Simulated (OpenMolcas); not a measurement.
# CH2BNO (SMILES BN=C=O): a chain of runs

Aim: a series of 17 runs (HF/STO-3G, CASSCF(4,4)/STO-3G, SC-NEVPT2(4,4)/STO-3G, CASPT2[IPEA 0](4,4)/STO-3G, DMRG(4,4)/STO-3G, RASPT2(4,4)/STO-3G, MC-PDFT[ftPBE](4,4)/STO-3G, MC-PDFT[tLSDA](4,4)/STO-3G, and more) of CH2BNO. 

The calculation is run with OpenMolcas 26.06.

1 further run of the same task is left out (it didn't finish).

## (1) The system as given

CH2BNO has 6 atoms, charge 0, and is taken as a singlet. SMILES: `BN=C=O`. The coordinates come from a PBE0-D4/def2-TZVP relaxation.

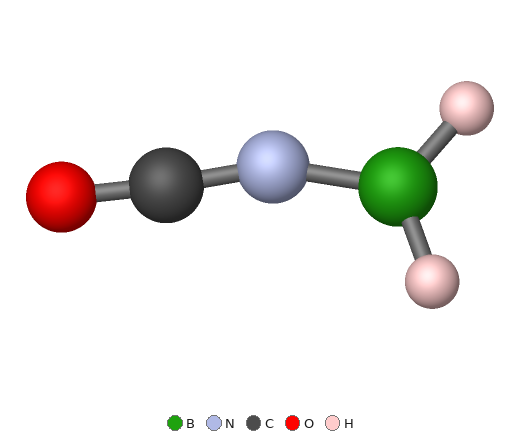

Viewed from a chosen angle; boron green, nitrogen light blue, carbon dark grey, oxygen red, hydrogen pink.

## (2) A single-point energy at HF/STO-3G (RICD fitting) (run 1)

Contents of struct.xyz:

```xyz
6

B     -0.470000     0.955400    -0.144700
N      0.227000    -0.197800     0.250100
C      0.668900    -1.308900     0.214400
O      1.129200    -2.375400     0.245600
H     -1.048600     0.958600    -1.190700
H     -0.464500     1.904100     0.579200
```

Contents of step1.input:

```
&gateway
coord=struct.xyz
basis=STO-3G
group=NoSym
ricd
&seward
&scf
prorbitals=1 1
```

Launch:

```sh
$ export MOLCAS_MEM=1860
$ pymolcas step1.input > step1.log
```

Standard output (excerpt; [...] marks lines left out):

```text
--- Start Module: gateway ---
[...]
--- Stop Module: gateway /rc=_RC_ALL_IS_WELL_ ---
--- Start Module: seward ---
[...]
      Basis functions           22
--- Stop Module: seward /rc=_RC_ALL_IS_WELL_ ---
--- Start Module: scf ---
[...]
       Convergence after  13 Iterations
[...]
::    Total SCF energy                               -190.4968316222
[...]
      Total spin, S                                     0.0000000000
[...]
      Total electronic charge=   28.000000
      Total            charge=   -0.000000
[...]
      Dipole Moment (debye):
      Origin of the operator (angstrom)=    0.4101   -0.7827    0.1416
                   X= -3.0340E-01               Y=  3.9720E-01               Z= -2.5045E-01           Total=  5.5906E-01
      Quadrupole Moment (debye*angstrom):
[...]
--- Stop Module: scf /rc=_RC_ALL_IS_WELL_ ---
[...]
```

Wall time 1.3 s (1 thread of Intel Xeon 6975P-C (Granite Rapids), shared host); peak memory 0.079 GiB.

## (3) The energy at CASSCF(4,4)/STO-3G (RICD fitting) (run 2)

struct.xyz is that of step 2.

Contents of step2.input:

```
&gateway
coord=struct.xyz
basis=STO-3G
group=NoSym
ricd
&seward
&rasscf
fileorb=$CurrDir/step1.ScfOrb
spin=1
nactel=4 0 0
inactive=12
ras2=4
orblisting=Few
```

Launch:

```sh
$ export MOLCAS_MEM=1860
$ pymolcas step2.input > step2.log
```

Standard output (excerpt; [...] marks lines left out):

```text
--- Start Module: gateway ---
[...]
--- Stop Module: gateway /rc=_RC_ALL_IS_WELL_ ---
--- Start Module: seward ---
[...]
      Basis functions           22
--- Stop Module: seward /rc=_RC_ALL_IS_WELL_ ---
--- Start Module: rasscf ---
[...]
      Number of active orbitals                  4
[...]
      Spin quantum number                      0.0
[...]
      Active orbitals                            4
[...]
      Number of CSFs                            20
[...]
      Number of root(s) required                 1
[...]
      Convergence after 19 iterations
[...]
      printout of CI-coefficients larger than  0.05 for root  1
      energy=    -190.564498
      conf/sym  1111     Coeff  Weight
             1  2200  -0.97197 0.94473
             8  2002   0.10967 0.01203
            10  udud  -0.10023 0.01005
            12  0220   0.12021 0.01445
            15  uudd   0.12226 0.01495
      Natural orbitals and occupation numbers for root  1
      sym 1:   1.940859   1.945704   0.059229   0.054209
      ************************************************************************************************************************
      *                                                    Final results                                                     *
[...]
::    RASSCF root number  1 Total energy:   -190.56449823
[...]
      Total electronic charge=   28.000000
      Total            charge=   -0.000000
[...]
      Dipole Moment (debye):
      Origin of the operator (angstrom)=    0.4101   -0.7827    0.1416
                   X= -2.7379E-02               Y= -2.0648E-01               Z= -2.0475E-01           Total=  2.9207E-01
      Quadrupole Moment (debye*angstrom):
[...]
--- Stop Module: rasscf /rc=_RC_ALL_IS_WELL_ ---
[...]
```

Run time: 2.2 s. Hardware: 1 thread of Intel Xeon 6975P-C (Granite Rapids), shared host; peak memory 0.08 GiB.

Runs 3 to 11 aren't shown in full; the table further down has their settings and results.

## (4) A single-point energy at CASPT2(4,4)/STO-3G (RICD fitting, ipea shift 0.25 Eh, pt2 variant SS, real shift 0.1 Eh) (run 12)

struct.xyz is that of step 3.

Contents of step12.inp:

```
>>> EXPORT MOLCAS_PRINT=2

&GATEWAY
  Coord=struct.xyz
  Basis=STO-3G
  Group=NoSym
  RICD

&SEWARD

&RASSCF
  FileOrb=$CurrDir/step2.RasOrb
  Spin=1
  Nactel=4 0 0
  Inactive=12
  Ras2=4
  OrbListing=Few

&CASPT2
  Shift=0.1
```

Launch:

```sh
$ export MOLCAS_MEM=1860
$ pymolcas step12.inp > step12.log
```

Standard output (excerpt; [...] marks lines left out):

```text
--- Start Module: gateway ---
[...]
--- Stop Module: gateway /rc=_RC_ALL_IS_WELL_ ---
[...]
      Basis functions           22
[...]
--- Start Module: rasscf ---
[...]
      Number of active orbitals                  4
[...]
      Spin quantum number                      0.0
[...]
      Active orbitals                            4
[...]
      Number of CSFs                            20
[...]
      Number of root(s) required                 1
[...]
      Convergence after  4 iterations
[...]
      printout of CI-coefficients larger than  0.05 for root  1
      energy=    -190.564498
      conf/sym  1111     Coeff  Weight
             1  2200  -0.97197 0.94473
             8  2002   0.10967 0.01203
            10  udud  -0.10023 0.01005
            12  0220   0.12021 0.01445
            15  uudd   0.12226 0.01495
      Natural orbitals and occupation numbers for root  1
      sym 1:   1.940859   1.945706   0.059228   0.054207
      ************************************************************************************************************************
      *                                                    Final results                                                     *
[...]
::    RASSCF root number  1 Total energy:   -190.56449822
[...]
      Total electronic charge=   28.000000
      Total            charge=   -0.000000
[...]
      Dipole Moment (debye):
      Origin of the operator (angstrom)=    0.4101   -0.7827    0.1416
                   X= -2.7400E-02               Y= -2.0641E-01               Z= -2.0474E-01           Total=  2.9202E-01
      Quadrupole Moment (debye*angstrom):
[...]
--- Stop Module: rasscf /rc=_RC_ALL_IS_WELL_ ---
--- Start Module: caspt2 ---
[...]
      E2 (Variational):          -0.1546121563
      Total energy:            -190.7191103772
[...]
      Reference weight:           0.94283
[...]
::    CASPT2 Root  1     Total energy:   -190.71911038
[...]
--- Stop Module: caspt2 /rc=_RC_ALL_IS_WELL_ ---
[...]
```

It took 1.5 s on 1 thread of Intel Xeon 6975P-C (Granite Rapids), shared host; peak memory 0.08 GiB.

Runs 13 to 16 aren't shown in full; the table further down has their settings and results.

(Part 1 of 2 ends here.)
